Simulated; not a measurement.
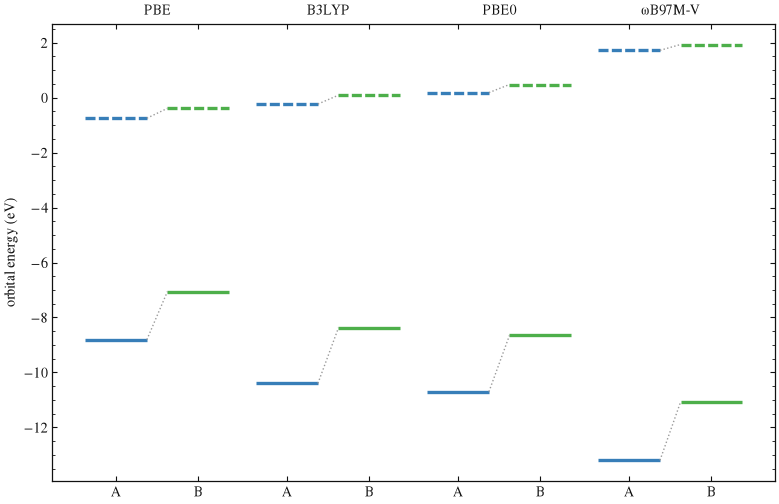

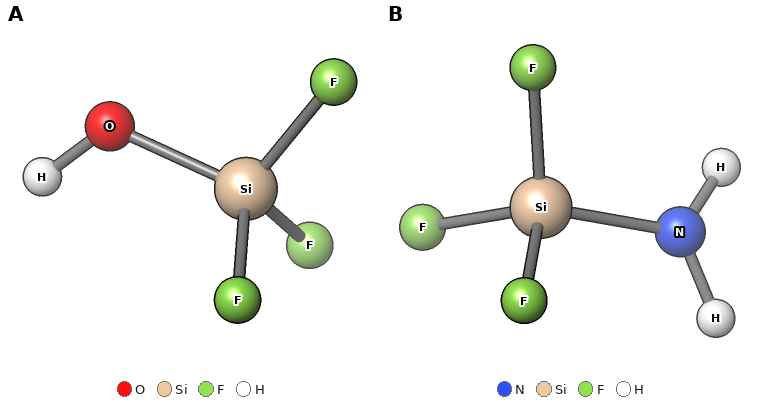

One change: A, SiHOF₃ (SMILES O[Si](F)(F)F), becomes B, SiNH₂F₃ (SMILES N[Si](F)(F)F). OH on Si is replaced by NH₂. HOMO (solid) and LUMO (dashed) computed in def2-TZVPP at PBE0-D4/def2-TZVP geometries, both minima by their frequencies, gas phase. Empty levels above zero depend strongly on the basis.

> What does the change do to HOMO and LUMO?

PBE: the HOMO rises by 1.75 eV, the LUMO rises by 0.36 eV, and the separation goes from 8.06 to 6.67 eV. B3LYP: the HOMO rises by 2.02 eV, the LUMO rises by 0.32 eV, and the separation goes from 10.17 to 8.47 eV. PBE0: the HOMO rises by 2.05 eV, the LUMO rises by 0.30 eV, and the separation goes from 10.88 to 9.13 eV. ωB97M-V: the HOMO rises by 2.12 eV, the LUMO rises by 0.21 eV, and the separation goes from 14.92 to 13.01 eV.

> Do the functionals agree on the effect?

They agree on the direction for both levels; the HOMO shift lies between 1.75 and 2.12 eV and the LUMO shift between 0.21 and 0.36 eV, while the separations themselves differ by up to 6.9 eV between functionals.
